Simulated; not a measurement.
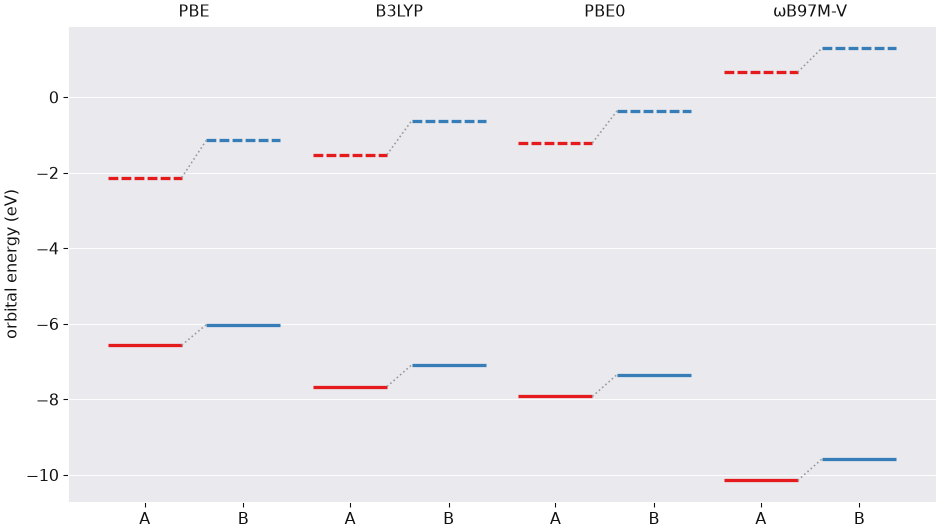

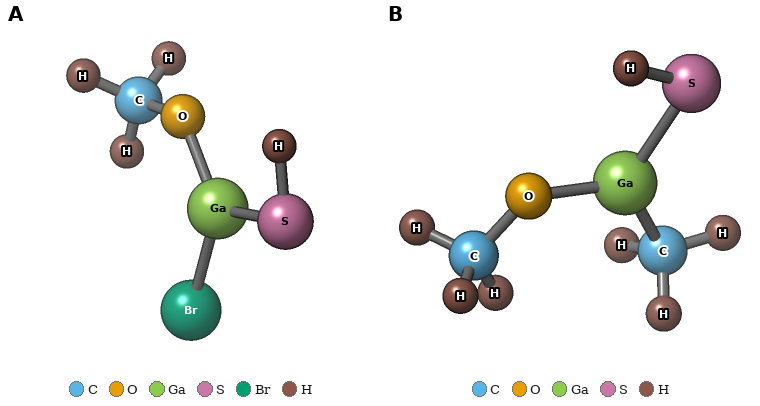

One change: A, CH₄BrGaOS (SMILES C[O][Ga]([SH])[Br]), becomes B, C₂H₇GaOS (SMILES C[O][Ga]([CH3])[SH]). Br on Ga is replaced by CH₃. HOMO (solid) and LUMO (dashed) computed in def2-TZVPP at PBE0-D4/def2-TZVP geometries, both minima by their frequencies, gas phase. Empty levels above zero depend strongly on the basis.

What does the change do to HOMO and LUMO?

PBE: the HOMO rises by 0.55 eV, the LUMO rises by 0.99 eV, and the separation goes from 4.44 to 4.88 eV. B3LYP: the HOMO rises by 0.57 eV, the LUMO rises by 0.90 eV, and the separation goes from 6.14 to 6.47 eV. PBE0: the HOMO rises by 0.58 eV, the LUMO rises by 0.85 eV, and the separation goes from 6.71 to 6.98 eV. ωB97M-V: the HOMO rises by 0.58 eV, the LUMO rises by 0.65 eV, and the separation goes from 10.81 to 10.88 eV.

Do the functionals agree on the effect?

They agree on the direction for both levels; the HOMO shift lies between 0.55 and 0.58 eV and the LUMO shift between 0.65 and 0.99 eV, while the separations themselves differ by up to 6.4 eV between functionals.

Caveats: one conformer of each flexible molecule.
